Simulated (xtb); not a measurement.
## Molecular dynamics, with input and output: CH5BFN (charge +1) (part 1 of 2)

System: CH5BFN, charge +1, multiplicity 2.
Method: GFN0-xTB (xtb 6.7.1).

The geometry was optimised with GFN2-xTB.

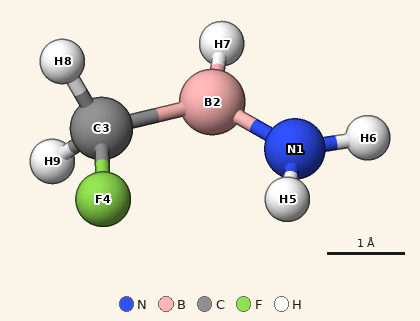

Figure 1. The starting structure (ball-and-stick view, seen at a tilt; atoms are numbered from 1 in the order of the input). Bond lengths as drawn: B–C 1.59 Å, B–H 1.17 Å, B–N 1.37 Å, C–F 1.39 Å, C–H 1.10 Å and H–N 1.01 Å.

Input (geom.xyz)
```
9

N     -0.60088500     1.03025300    -0.74099200
B      0.39617700     0.54464500     0.06816300
C      0.33349200    -0.97980900     0.53046300
F     -0.77826400    -1.65153800     0.02959100
H     -1.36566400     0.45019500    -1.04937400
H     -0.65695200     1.97263100    -1.08765500
H      1.28054500     1.22449700     0.42063600
H      1.20342100    -1.55357800     0.19243400
H      0.27672900    -1.08369600     1.61963500
```

File xcontrol
```
$md
   temp=400
   time=0.1
   step=4
   dump=4
   hmass=4
   shake=2
   nvt=false
$end
```

Machine: 1 thread of Intel Xeon (Granite Rapids), 176 GiB of memory available, shared host.

Command:
```bash
xtb geom.xyz -I xcontrol --md --gfn 0 --chrg 1 -u 1 --parallel 1 > run.log 2> xtb.err
```

Log
```
* xtb version 6.7.1
   ID    Z sym.   atoms
    1    7 N      1
    2    5 B      2
    3    6 C      3
    4    9 F      4
    5    1 H      5-9

           -------------------------------------------------
          |                Calculation Setup                |
           -------------------------------------------------

          program call               : xtb geom.xyz -I xcontrol --md --gfn 0 --chrg 1 -u 1 --parallel 1
          coordinate file            : geom.xyz
          omp threads                :                     1

           -------------------------------------------------
          |                 G F N 0 - x T B                 |
           -------------------------------------------------

      * Hamiltonian:
        H0-scaling (s, p, d)           2.000000    2.486800    2.270000
        zeta-weighting                 1.000000
      * Dispersion:
        s8                             2.850000
        a1                             0.800000
        a2                             4.600000
        s9                             0.000000
      * Repulsion:
        kExp                           1.500000
        rExp                           1.000000
      * Coulomb:
        alpha                          0.000000
        third order                    atomic
        anisotropic                    false
      * Polar bond correction:
        rad-shift                      0.053700
        strength                      -0.012900
        en-exp                         3.484700
        en-scale                       0.509700

          ...................................................
          :                      SETUP                      :
          :.................................................:
          :  # basis functions                  26          :
          :  # atomic orbitals                  26          :
          :  # shells                           18          :
          :  # electrons                        23          :
          :  electronic temp.          300.0000000     K    :
          :  accuracy                    1.0000000          :
          :  -> integral cutoff          0.2500000E+02      :
          :  -> integral neglect         0.1000000E-07      :
          ...................................................
  Checking positiv definite overlap ...  done.

         #    Occupation            Energy/Eh            Energy/eV
      -------------------------------------------------------------
         1        2.0000           -0.8159347             -22.2027
       ...           ...                  ...                  ...
         6        2.0000           -0.5374617             -14.6251
         7        2.0000           -0.5070785             -13.7983
         8        2.0000           -0.4885053             -13.2929
         9        2.0000           -0.4707164             -12.8088
        10        2.0000           -0.4548342             -12.3767
        11        1.9929           -0.4339245             -11.8077
        12        1.0071           -0.4245371             -11.5522 (HOMO)
        13                         -0.2169482              -5.9035 (LUMO)
        14                         -0.1779032              -4.8410
        15                         -0.1350280              -3.6743
        16                         -0.1068175              -2.9067
        17                         -0.0888233              -2.4170
       ...                                ...                  ...
        26                          0.4497427              12.2381
      -------------------------------------------------------------
                  HL-Gap            0.2075889 Eh            5.6488 eV
             Fermi-level            0.0000000 Eh            0.0000 eV

 EHT (total)                   0 d,  0 h,  0 min,  0.001 sec
 EHT setup                      ...        0 min,  0.000 sec (  3.743%)
 Coordination number            ...        0 min,  0.000 sec (  2.506%)
 EEQ model density              ...        0 min,  0.000 sec (  1.774%)
 D4 Dispersion                  ...        0 min,  0.000 sec ( 10.233%)
 Integral evaluation            ...        0 min,  0.000 sec ( 25.641%)
 Cholesky factorization         ...        0 min,  0.000 sec (  1.698%)
 Zeroth order Hamiltonian       ...        0 min,  0.000 sec ( 14.121%)
 Gradient calculation           ...        0 min,  0.000 sec ( 35.719%)

         :::::::::::::::::::::::::::::::::::::::::::::::::::::
         ::                     SUMMARY                     ::
         :::::::::::::::::::::::::::::::::::::::::::::::::::::
         :: total energy             -11.262656174470 Eh    ::
         :: gradient norm              0.083522121425 Eh/a0 ::
         :: HOMO-LUMO gap              5.648781443973 eV    ::
         ::.................................................::
         :: H0 energy                -12.698225781339 Eh    ::
         :: repulsion energy           0.144124269374 Eh    ::
         :: electrostat energy         1.325864249566 Eh    ::
         :: -> Gsolv                   0.000000000000 Eh    ::
         ::    -> Gsasa                0.000000000000 Eh    ::
         ::    -> Gshift               0.000000000000 Eh    ::
         :: dispersion energy         -0.001231199108 Eh    ::
         :: short-range corr.         -0.033187712962 Eh    ::
         :: add. restraining           0.000000000000 Eh    ::
         :: total charge               1.000000000000 e     ::
         :::::::::::::::::::::::::::::::::::::::::::::::::::::

           -------------------------------------------------
          |                Property Printout                |
           -------------------------------------------------

    * Orbital Energies and Occupations

         #    Occupation            Energy/Eh            Energy/eV
      -------------------------------------------------------------
         1        2.0000           -0.8159347             -22.2027
         2        2.0000           -0.7044181             -19.1682
         3        2.0000           -0.5975697             -16.2607
         4        2.0000           -0.5700271             -15.5112
         5        2.0000           -0.5563673             -15.1395
         6        2.0000           -0.5374617             -14.6251
         7        2.0000           -0.5070785             -13.7983
         8        2.0000           -0.4885053             -13.2929
         9        2.0000           -0.4707164             -12.8088
        10        2.0000           -0.4548342             -12.3767
        11        1.9929           -0.4339245             -11.8077
        12        1.0071           -0.4245371             -11.5522 (HOMO)
        13                         -0.2169482              -5.9035 (LUMO)
        14                         -0.1779032              -4.8410
        15                         -0.1350280              -3.6743
        16                         -0.1068175              -2.9067
        17                         -0.0888233              -2.4170
        18                         -0.0866112              -2.3568
        19                         -0.0336557              -0.9158
        20                          0.0543835               1.4798
        21                          0.1615705               4.3966
        22                          0.2512092               6.8357
        23                          0.2624469               7.1415
       ...                                ...                  ...
        26                          0.4497427              12.2381
      -------------------------------------------------------------
                  HL-Gap            0.2075889 Eh            5.6488 eV
             Fermi-level            0.0000000 Eh            0.0000 eV

     #   Z          covCN         q      C6AA      α(0)
     1   7 N        2.562    -0.890    45.409    10.087
     2   5 B        2.677     0.108    33.813     9.517
     3   6 C        3.527     0.232    19.968     6.625
     4   9 F        0.782    -0.146    10.742     3.775
     5   1 H        0.860     0.529     0.302     0.861
     6   1 H        0.860     0.527     0.305     0.864
     7   1 H        0.939     0.268     0.812     1.409
     8   1 H        0.924     0.186     1.171     1.692
     9   1 H        0.924     0.186     1.171     1.692

 Mol. C6AA /au·bohr⁶  :        591.753242
 Mol. C8AA /au·bohr⁸  :      14350.226541
 Mol. α(0) /au        :         36.522761

Wiberg/Mayer (AO) data.
largest (>0.10) Wiberg bond orders for each atom

 ---------------------------------------------------------------------------
     #   Z sym  total        # sym  WBO       # sym  WBO       # sym  WBO
 ---------------------------------------------------------------------------
     1   7 N    3.178 --     2 B    1.243     5 H    0.960     6 H    0.955
     2   5 B    3.025 --     1 N    1.243     7 H    0.895     3 C    0.743
                             4 F    0.112
     3   6 C    3.811 --     4 F    1.139     9 H    0.960     8 H    0.959
                             2 B    0.743
     4   9 F    1.371 --     3 C    1.139     2 B    0.112
     5   1 H    0.984 --     1 N    0.960
     6   1 H    0.972 --     1 N    0.955
     7   1 H    0.914 --     2 B    0.895
     8   1 H    1.011 --     3 C    0.959
     9   1 H    1.011 --     3 C    0.960
 ---------------------------------------------------------------------------

Topologies differ in total number of bonds
Writing topology from bond orders to xtbtopo.mol

 dipole moment from electron density (au)
     X       Y       Z
  -0.5972  -1.6506   0.1358  total (Debye):    4.475

           -------------------------------------------------
          | TOTAL ENERGY              -11.262656174470 Eh   |
          | GRADIENT NORM               0.083522121425 Eh/α |
          | HOMO-LUMO GAP               5.648781443973 eV   |
           -------------------------------------------------
           -------------------------------------------------
          |               Molecular Dynamics                |
           -------------------------------------------------
 init_shake: metal bond            1           2 not constrained
 init_shake: metal bond            2           3 not constrained
 init_shake: metal bond            2           7 not constrained
 trajectories on xtb.trj or xtb.trj.<n>

 MD time /ps        :    0.10
 dt /fs             :    4.00
 SCC accuracy       :    2.00
 temperature /K     :  400.00
 max steps          :    25
 block length (av.) :  1250
 dumpstep(trj) /fs  :    4.00     1
 dumpstep(coords)/fs: 1000.00   250
 H atoms mass (amu) :     4
 # deg. of freedom  :    22
 SHAKE on. # bonds  :           5  all: T
         time (ps)    <Epot>      Ekin   <T>   T     Etot       error
      0    0.00      0.00000   0.0743    0.    0.   -11.18834    0.0000
 average properties
 Epot               :  -10.812693910542627
 Epot (accurate SCC):  -11.246813175653187
 Ekin               :   2.0098887878624041E-002
 Etot               :  -10.792595022664004
 T                  :   576.97570914402718
 normal exit of md()

------------------------------------------------------------------------
------------------------------------------------------------------------
 total:
 *  cpu-time:     0 d,  0 h,  0 min,  0.030 sec
 * ratio c/w:     1.000 speedup
 SCF:
 *  cpu-time:     0 d,  0 h,  0 min,  0.001 sec
 * ratio c/w:     0.998 speedup
 MD:
 *  cpu-time:     0 d,  0 h,  0 min,  0.022 sec
 * ratio c/w:     1.000 speedup
```

Standard error
```
normal termination of xtb
```

Trajectory as extended XYZ (Å, eV, eV/Å), 25 frames, from step=0 to step=24
```
9
Properties=species:S:1:pos:R:3 step=0 time_fs=0.0 energy=-306.47249
N    -0.6009    1.0303   -0.7410
B     0.3962    0.5446    0.0682
C     0.3335   -0.9798    0.5305
F    -0.7783   -1.6515    0.0296
H    -1.3657    0.4502   -1.0494
H    -0.6570    1.9726   -1.0877
H     1.2806    1.2245    0.4206
H     1.2034   -1.5536    0.1924
H     0.2767   -1.0837    1.6196
9
Properties=species:S:1:pos:R:3 step=1 time_fs=4.0 energy=-306.31534
N    -0.6077    0.9821   -0.7291
B     0.4215    0.5165    0.0945
C     0.3794   -1.0221    0.5293
F    -0.7564   -1.6689    0.0500
H    -1.3652    0.4343   -1.1067
H    -0.5628    1.8798   -1.1802
H     1.3869    1.3215    0.5211
H     1.2638   -1.6205    0.2842
H     0.3542   -0.9897    1.6241
9
Properties=species:S:1:pos:R:3 step=2 time_fs=8.0 energy=-306.05305
N    -0.6447    0.9733   -0.7101
B     0.4164    0.5128    0.1086
C     0.3996   -1.0571    0.5096
F    -0.7677   -1.6559    0.0439
H    -1.3987    0.4622   -1.1422
H    -0.5057    1.8192   -1.2360
H     1.4464    1.4011    0.6053
H     1.2820   -1.6731    0.3044
H     0.3898   -0.9002    1.5939
9
Properties=species:S:1:pos:R:3 step=3 time_fs=12.0 energy=-305.81853
N    -0.6699    0.9675   -0.6944
B     0.3989    0.5049    0.1116
C     0.4225   -1.0859    0.4991
F    -0.7708   -1.6375    0.0410
H    -1.4228    0.4807   -1.1555
H    -0.4531    1.7580   -1.2770
H     1.4821    1.4594    0.6775
H     1.2898   -1.7251    0.3008
H     0.3989   -0.8230    1.5624
```
